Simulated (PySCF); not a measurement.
NMR shielding calculation, with input and output: C₃H₇GeOS (charge −1)

C₃H₇GeOS, charge −1, SMILES C=CC[O][GeH-][SH], computed with GIAO revPBE/pcSseg-1 NMR shielding, non-relativistic, gas phase (PySCF 2.14.0).

The geometry comes from this level: GFN2-xTB, coordinate held. Figures and captions count atoms from 1; the log counts them from 0 in places.

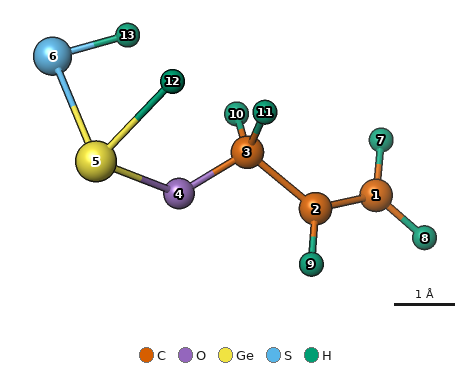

Figure 1. The input geometry (ball-and-stick view, seen at a tilt; atoms are numbered from 1 in the order of the input). Sticks mark near contacts. Bond lengths as drawn: C–C 1.32 to 1.50 Å, C–H 1.08 to 1.11 Å, C–O 1.37 Å, Ge–H 1.94 Å, Ge–O 1.90 Å, Ge–S 2.42 Å and H–S 1.31 Å.

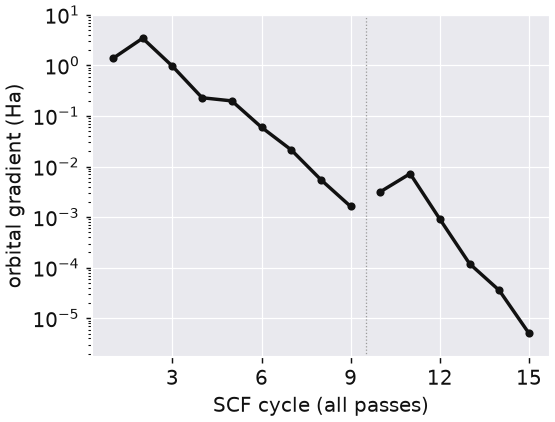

Figure 2. Convergence of the self-consistent field: orbital gradient against the SCF cycle. The dotted line marks the change from a coarse to the final integration grid. The first 9 cycles use a coarse grid, the final grid takes over at cycle 10, and the field converges after 15 cycles in all.

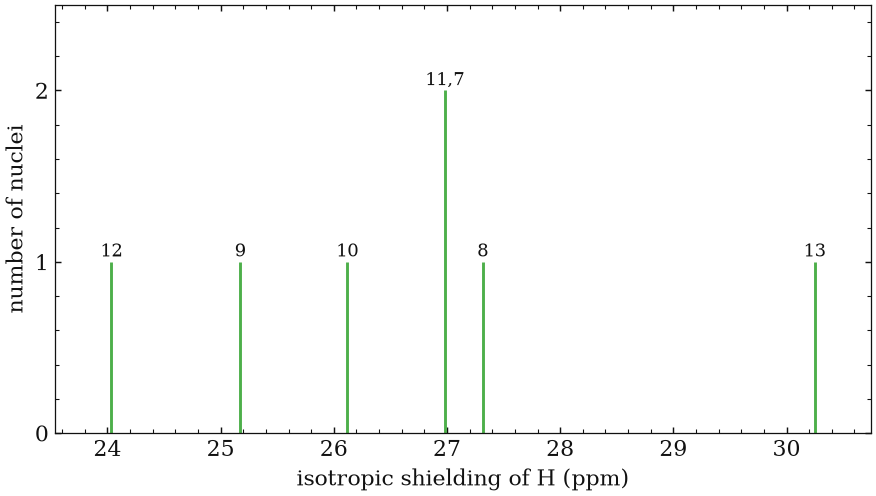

Figure 3. Isotropic shieldings of the hydrogen nuclei in this fixed geometry, labelled by atom number; shielding grows to the right, so chemical shift grows to the left. The least shielded is H12 (24.0 ppm), the most shielded H13 (30.2 ppm).

The input and output of the run follow.

Input file
```
{"job": {"kind": "nmr", "xc": "revPBE", "basis": "pcSseg-1", "every": 1, "pop": false}, "charge": -1, "multiplicity": 1}
C      2.236925     0.933161     0.793817
C      1.526067    -0.043382     0.259389
C      0.050109    -0.014070     0.003181
O     -0.278633    -0.806702    -1.070574
Ge    -1.873619    -1.812522    -1.340211
S     -3.198302     0.192783    -1.591354
H      1.776187     1.857390     1.108722
H      3.294921     0.834172     0.985949
H      2.000098    -0.969906    -0.043366
H     -0.288532     1.025836    -0.165026
H     -0.466176    -0.388325     0.913863
H     -2.166697    -1.499938     0.547975
H     -2.600441     0.697923    -0.538738
```

The first line tells a small driver script what to run in PySCF; the rest is the geometry in Å.

Launched with:
```bash
OMP_NUM_THREADS=1 python <driver script> task.json out
```

Output
```
coarse grid: 51760 points
cycle   1  E = -2668.1876099473  dE = -2.851e-01  |g| = 1.374e+00  |ddm| = 3.337e+00
cycle   2  E = -2665.4795321700  dE =  2.708e+00  |g| = 3.439e+00  |ddm| = 5.281e+00
cycle   3  E = -2668.2365767745  dE = -2.757e+00  |g| = 9.657e-01  |ddm| = 5.118e+00
cycle   4  E = -2668.4285950271  dE = -1.920e-01  |g| = 2.291e-01  |ddm| = 1.207e+00
cycle   5  E = -2668.4308515137  dE = -2.256e-03  |g| = 1.985e-01  |ddm| = 6.074e-01
cycle   6  E = -2668.4426182932  dE = -1.177e-02  |g| = 5.969e-02  |ddm| = 2.689e-01
cycle   7  E = -2668.4434568669  dE = -8.386e-04  |g| = 2.134e-02  |ddm| = 7.418e-02
cycle   8  E = -2668.4435846665  dE = -1.278e-04  |g| = 5.474e-03  |ddm| = 3.008e-02
cycle   9  E = -2668.4435926208  dE = -7.954e-06  |g| = 1.622e-03  |ddm| = 7.087e-03
final grid: 107224 points
cycle  10  E = -2668.4435298510  dE =  1.592e-06  |g| = 3.176e-03  |ddm| = 5.436e-03
cycle  11  E = -2668.4435211331  dE =  8.718e-06  |g| = 7.225e-03  |ddm| = 1.033e-02
cycle  12  E = -2668.4435319908  dE = -1.086e-05  |g| = 9.134e-04  |ddm| = 7.311e-03
cycle  13  E = -2668.4435321982  dE = -2.074e-07  |g| = 1.200e-04  |ddm| = 1.151e-03
cycle  14  E = -2668.4435322014  dE = -3.245e-09  |g| = 3.557e-05  |ddm| = 1.426e-04
cycle  15  E = -2668.4435322018  dE = -3.420e-10  |g| = 5.028e-06  |ddm| = 3.367e-05
converged SCF energy = -2668.4435322018

GIAO shielding tensors (ppm)
atom      isotropic    diamagn.    paramagn.     s11        s22        s33       span
  0 C       83.375     253.455    -170.080    -16.080    104.052    162.153    178.233
  1 C       21.006     252.834    -231.828    -91.442     27.002    127.459    218.901
  2 C       93.567     244.043    -150.476     46.525     94.474    139.702     93.178
  3 O      221.938     401.026    -179.088    149.606    242.690    273.518    123.912
  4 Ge    1145.538    2754.664   -1609.126    762.505   1207.447   1466.663    704.158
  5 S      665.862    1058.342    -392.480    484.858    628.574    884.153    399.294
  6 H       27.002      32.486      -5.484     24.665     25.822     30.518      5.852
  7 H       27.316      29.281      -1.965     24.560     26.319     31.068      6.508
  8 H       25.173      31.944      -6.771     21.129     25.338     29.054      7.925
  9 H       26.119      31.847      -5.728     21.359     24.916     32.082     10.723
 10 H       26.960      30.274      -3.314     24.386     26.704     29.789      5.403
 11 H       24.035      27.304      -3.269     20.940     22.824     28.343      7.403
 12 H       30.248      32.410      -2.162     20.028     32.130     38.588     18.560
```

Summary

```csv
quantity,value
outcome,converged
total energy,−2668.443532 hartree
HOMO,−0.30 eV
LUMO,2.72 eV
"isotropic shielding, C",21.0 to 93.6 ppm
"isotropic shielding, O",221.9 ppm
"isotropic shielding, Ge",1145.5 ppm
"isotropic shielding, S",665.9 ppm
"isotropic shielding, H",24.0 to 30.2 ppm
hardware,"1 CPU thread, shared host"
wall time,28 s
peak memory,0.68 GiB
```

Remarks

Spin–orbit coupling is left out, which matters for the heavy atoms.

Hardware: one thread of Arm Neoverse V1. The machine was shared with other jobs.
